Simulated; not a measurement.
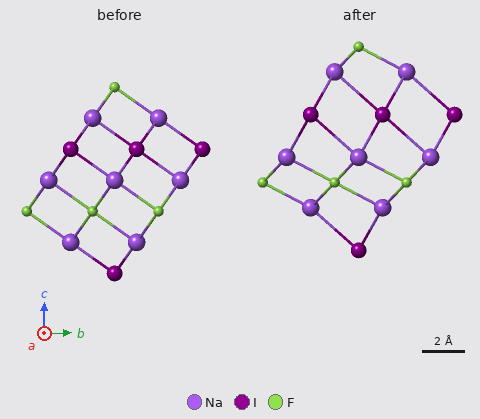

The structure of solid Na₂IF (a generated structure, set up in R-3m) (coarse preliminary run) before (left) and after (right) a relaxation, at one scale.

A ball-and-stick model of the atoms within 5.0 Å of the atom that moves most (axes of the conventional cell (3 times the calculation's cell)), seen along the a axis. Lengths and directions refer to the drawn axes.

All numbers below come from DFT PBE, scalar-relativistic, plane waves, PAW. Set-up: plane-wave cutoff 420 eV; k-point mesh 6 × 6 × 6; occupations gaussian; smearing width 0.1 eV; no spin polarisation; cell and atoms relaxed; force threshold 0.05 eV/Å; at most 80 steps.

**Summarise the run.**

The largest moves relative to the cell, 0.42 Å, are those of Na atoms. F and I stay in place. The drawn cell changes as follows: a = b 3.694 → 4.033 Å (+9.2 %), c 18.096 → 19.777 Å (+9.3 %); the volume changes by +30.3 %. Near-neighbour distances that change, for instance: I–Na 2.612 → 3.117 Å, F–Na 2.612 → 2.631 Å. Among the angles between lasting bonds that change: I–Na–F 180.0° → 166.1°, Na–F–Na 90.0° → 100.1°, Na–F–Na 90.0° → 79.9°. The space group stays R-3m (No. 166). The energy falls by 2.006 eV per cell of the calculation in 6 accepted moves (8 points after the start). Largest force component: 3.2 eV/Å at the start, 0.0036 eV/Å at the end. Pressure: 19.42 GPa at the start and −0.01 GPa at the end. At 2 points the geometry stayed and the basis and grid were re-selected for the new cell (energy shift of 67.6 meV per cell of the calculation at most each time). The run took about 19 core-seconds on a shared host.
